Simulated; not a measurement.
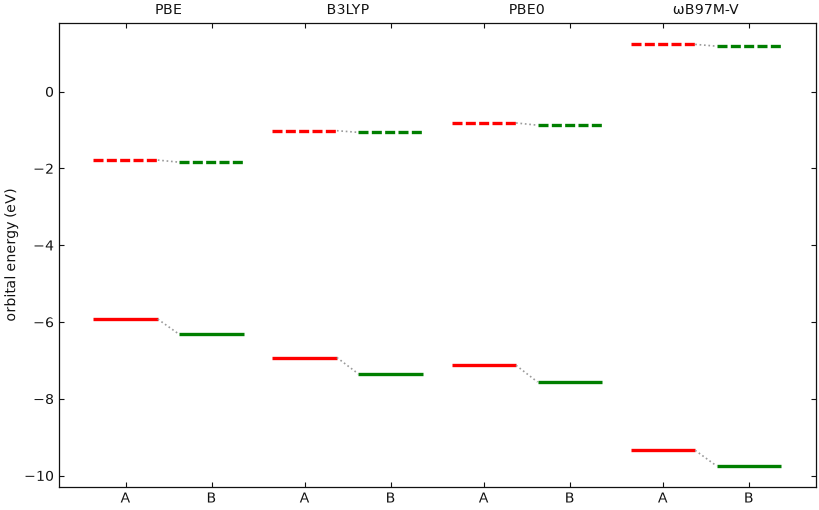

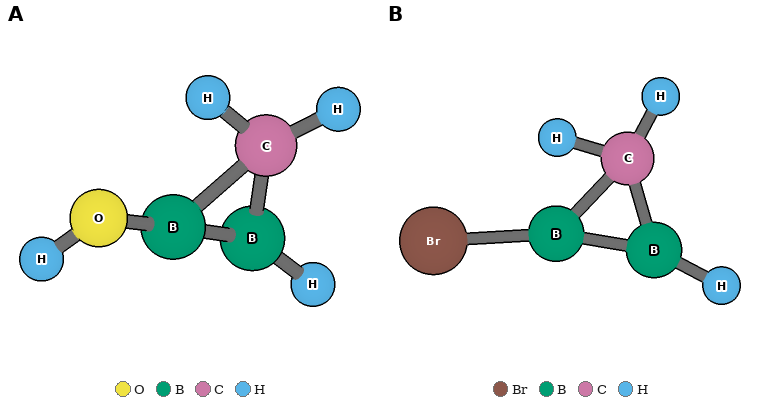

One change: A, CH₄B₂O (SMILES OB1BC1), becomes B, CH₃B₂Br (SMILES BrB1BC1). OH on B is replaced by Br. HOMO (solid) and LUMO (dashed) computed in def2-TZVPP at PBE0-D4/def2-TZVP geometries, both minima by their frequencies, gas phase. Empty levels above zero depend strongly on the basis.

### What does the change do to HOMO and LUMO?

PBE: the HOMO falls by 0.40 eV, the LUMO falls by 0.06 eV, and the separation goes from 4.14 to 4.48 eV. B3LYP: the HOMO falls by 0.43 eV, the LUMO falls by 0.04 eV, and the separation goes from 5.91 to 6.29 eV. PBE0: the HOMO falls by 0.43 eV, the LUMO falls by 0.06 eV, and the separation goes from 6.31 to 6.69 eV. ωB97M-V: the HOMO falls by 0.41 eV, the LUMO falls by 0.05 eV, and the separation goes from 10.57 to 10.93 eV.

### Do the functionals agree on the effect?

They agree on the direction for both levels; the HOMO shift lies between −0.43 and −0.40 eV and the LUMO shift between −0.06 and −0.04 eV, while the separations themselves differ by up to 6.4 eV between functionals.
